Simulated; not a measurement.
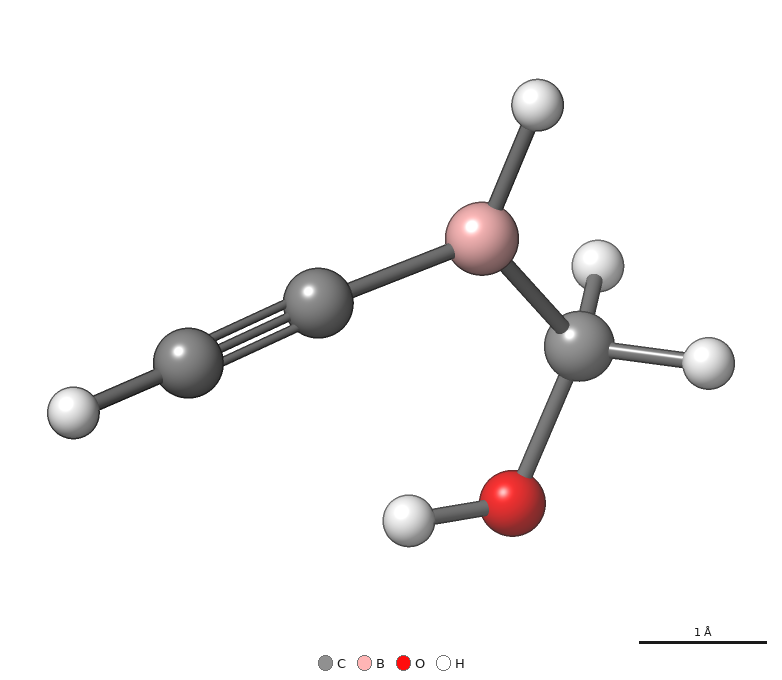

The picture shows the input geometry.

The calculation was set up as follows.

```yaml
crystal:
  periodic: [false, false, false]
  atoms:
    - {symbol: C, position_ang: [-2.091856, -0.300411, 1.070671]}
    - {symbol: C, position_ang: [-1.247915, 0.212365, 0.373235]}
    - {symbol: B, position_ang: [-0.129947, 0.776750, -0.472695]}
    - {symbol: C, position_ang: [1.237382, 0.044499, -0.542810]}
    - {symbol: O, position_ang: [1.409552, -1.144942, 0.191452]}
    - {symbol: H, position_ang: [-2.855086, -0.730508, 1.678504]}
    - {symbol: H, position_ang: [-0.287684, 1.786496, -1.091903]}
    - {symbol: H, position_ang: [1.448280, -0.143056, -1.610545]}
    - {symbol: H, position_ang: [2.010612, 0.777513, -0.251867]}
    - {symbol: H, position_ang: [0.589661, -1.329904, 0.659056]}
basis:
  gaussian: {orbitals: def2-SVP}
magnetization: {spin_polarized: true, initial_magnetization: 0}
hamiltonian: {xc: {name: revPBE}, dispersion: d4}
md: {timestep: 0.5 fs, n_steps: 30, ensemble: nve, temperature: 1500, initial_velocities: maxwell_boltzmann, seed: 310}
```

Command:

```sh
dft run in.yaml --threads 2 --pin off --events-out ev --progress --plain --max-ram 4352MiB
```

What the program printed (its end):

```
mean field -5906.64513653 eV, -217.0652050998 hartree, gradient 1.1e-5 eV, S^2 0.000000; 1 other end points of the search recorded, 0 dependent functions left out
the calculation of the forces begins
reference -5906.64517639 eV, -217.0652065643 hartree; 18, 18 occupied and 77, 77 virtual orbitals, 1061 factors
md step    30: t =    15.00 fs  T =   931.8 K  F+E_penalty+E_count = -5907.21098766 eV  E_kin = 0.963508 eV  conserved = -5906.24747966 eV  (34 SCF iters, 5 dispersion substeps)
Total energy: -5907.21102751 eV, -217.0860012095 hartree
Atom 0 at    -1.981797    -0.435323     1.063917 Å, force    -1.731906    -0.792351     0.511712 eV/Å
Atom 1 at    -1.221086     0.190248     0.343217 Å, force     2.082726     1.597331    -0.983791 eV/Å
Atom 2 at    -0.042719     0.937019    -0.390798 Å, force    -0.634166    -1.230974    -0.893771 eV/Å
Atom 3 at     1.249350    -0.049043    -0.741703 Å, force    -1.788642    -0.700750     0.137274 eV/Å
Atom 4 at     1.254697    -1.047454     0.350201 Å, force     0.622245     0.652496    -1.380482 eV/Å
Atom 5 at    -2.864008    -0.881448     1.524221 Å, force     0.378590    -0.021099     0.162240 eV/Å
Atom 6 at    -0.252448     2.112596    -0.750825 Å, force     0.444776    -0.536019     0.272458 eV/Å
Atom 7 at     1.377113    -0.495843    -1.861526 Å, force    -0.432993     0.825032     2.006739 eV/Å
Atom 8 at     2.083108     0.590883    -0.537525 Å, force     1.498100     0.695545    -0.125430 eV/Å
Atom 9 at     0.310712    -1.246023     0.419056 Å, force    -0.438731    -0.489211     0.293052 eV/Å
Dipole moment:    -0.346702     0.065328    -0.058730 e Å
```

Self-consistency was reached.

The calculation behind this (10 atoms in its input) needed 74 s on 2 threads of Arm Neoverse V1. The host was shared, and the program was a development build.
